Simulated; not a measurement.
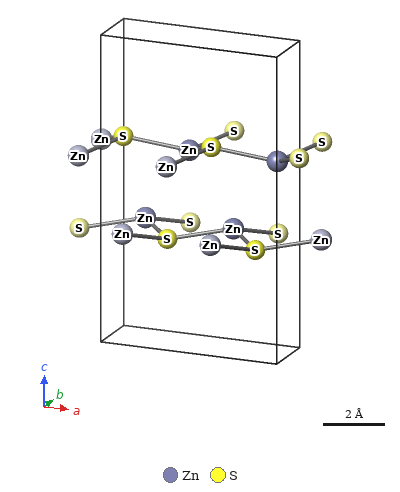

**Figure 1.** The input geometry (ball-and-stick view of the 2 × 1 repeat of the cell, with the vacuum cut short, seen slightly off an axis; neighbours outside the cell are drawn fainter).

Run report: ZnS, single-point calculation

- system: ZnS (slab, 4 atoms in the cell)
- method: DFT, scan0x, dispersion d3bj, plane waves, PAW

**Input file**
```yaml
crystal:
  lattice:
    - [3.869933167, 0.0, 0.0]
    - [-1.9349665835, 3.3514604335, 0.0]
    - [0.0, 0.0, 32.6074588699]
  atoms:
    - { symbol: Zn, position: [0.3333333334, 0.6666666667, 0.4626881528] }
    - { symbol: S, position: [0.6688810805, 0.337762161, 0.4502011659] }
    - { symbol: Zn, position: [0.8333333334, 0.6666666667, 0.5373089243] }
    - { symbol: S, position: [0.168880169, 0.337760338, 0.549801757] }
  periodic: [true, true, false]
basis:
  ecutwfc: 420
kpoints:
  mp_grid: { grid: [6, 6, 1] }
hamiltonian:
  xc: scan0x
  dispersion: d3bj
scf:
  occupations: { method: gaussian, width: 0.02 }
  max_iter: 60
output:
  forces: true
  eigenvalues: true
  stress: true
```

Run on 1 thread of Arm Neoverse V1, 24 GiB of memory available, shared host.

Run as:
```bash
dft run input.yaml --threads 1 --pin off --max-ram 2560MiB --backend cpu --events-out ev --progress --plain --runs-dir out
```

**Output**
```
Error: YAML parse error: error: line 17 column 7: hamiltonian.xc: unknown variant `scan0x`, expected one of `lda`, `lda-pw`, `pw92`, `pbe`, `pbesol`, `rpbe`, `revpbe`, `blyp`, `pbe0`, `revpbe0`, `b3lyp`, `b3lyp5`, `hse06`, `wpbeh`, `hiss`, `lc_wpbe`, `cam_b3lyp`, `hf`, `r2scan`, `r2scanh`, `r2scan0`, `r2scan50`
  --> <input>:17:7
   |
15 |   mp_grid: { grid: [6, 6, 1] }
16 | hamiltonian:
17 |   xc: scan0x
   |       ^ hamiltonian.xc: unknown variant `scan0x`, expected one of `lda`, `lda-pw`, `pw92`, `pbe`, `pbesol`, `rpbe`, `revpbe`, `blyp`, `pbe0`, `revpbe0`, `b3lyp`, `b3lyp5`, `hse06`, `wpbeh`, `hiss`, `lc_wpbe`, `cam_b3lyp`, `hf`, `r2scan`, `r2scanh`, `r2scan0`, `r2scan50`
18 |   dispersion: d3bj
19 | scf:
   |
```

**Outcome**

| quantity | value |
| --- | --- |
| outcome | refused by the program |

**What went wrong**

The input was spoiled on purpose: an unknown functional (`hamiltonian.xc`). The program refused the input: “YAML parse error: error: line 17 column 7: hamiltonian.xc: unknown variant `scan0x`, expected one of `lda`, `lda-pw`, `pw92`, `pbe`, `pbesol`, `rpbe`, `revpbe`, `blyp`, `pbe0`, `revpbe0`, `b3lyp`, `b3lyp5`, `hse06`, `wpbeh`, `hiss`, `lc_wpbe`, `cam_b3lyp`, `hf`, `r2scan`, `r2scanh`, `r2scan0`, `r2scan50` …”

The run behind this (4 atoms in its input) lasted 0.03 s of wall time on one thread of Arm Neoverse V1. The machine was shared, so the time is rough. The program was a development build.
